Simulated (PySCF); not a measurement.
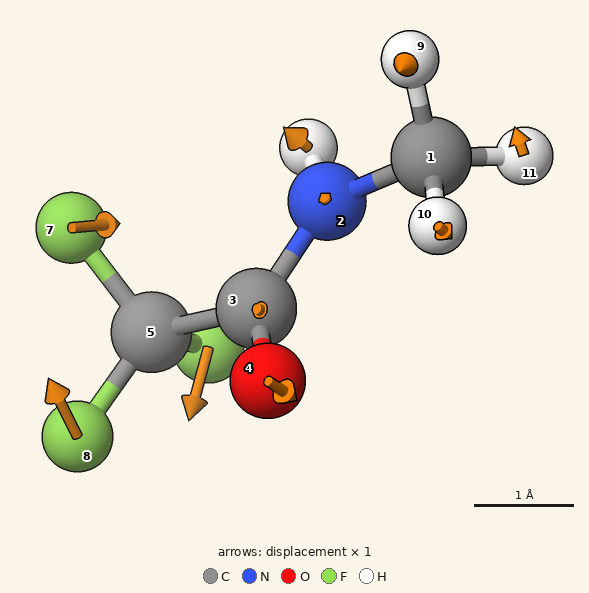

A relaxation of C$_{3}$H$_{4}$F$_{3}$NO. The starting structure is drawn; orange arrows show the displacements, at their true length. The two geometries are superimposed by the best rigid fit.

A ball-and-stick model, seen from a free direction.

The start comes from GFN2-xTB.

These are results of PySCF 2.14.0, density-fitted response routines, PBE0-D3(BJ)/def2-SVP geometry optimisation, gas phase, not measurements. 

Which element moves most?

Fluorine: up to 0.82 Å, against 0.51 Å for oxygen.

What happened in the run?

After 19 geometry steps the energy has fallen by 0.074 eV. The largest force component goes from 0.85 to 0.02 eV/Å. The atom that moves furthest after the best rigid fit is an F atom (0.82 Å). Largest moves by element: F 0.82 Å, O 0.51 Å, H 0.41 Å, C 0.18 Å, N 0.13 Å. Some distances before and after: C–F 1.347 → 1.326 Å, C–C 1.558 → 1.542 Å, C–H 1.090 → 1.101 Å, C–N 1.339 → 1.348 Å. Bond angles that change, for instance: N–C–C 110.9° → 114.2°, C–C–F 113.1° → 110.2°, O–C–C 122.0° → 119.2°. Among other motions, groups turn about C–C by about 50°.

Timing: the PBE0-D3(BJ)/def2-SVP geometry optimisation behind this (12 atoms in its input) needed 3 min on one thread (processor not recorded).
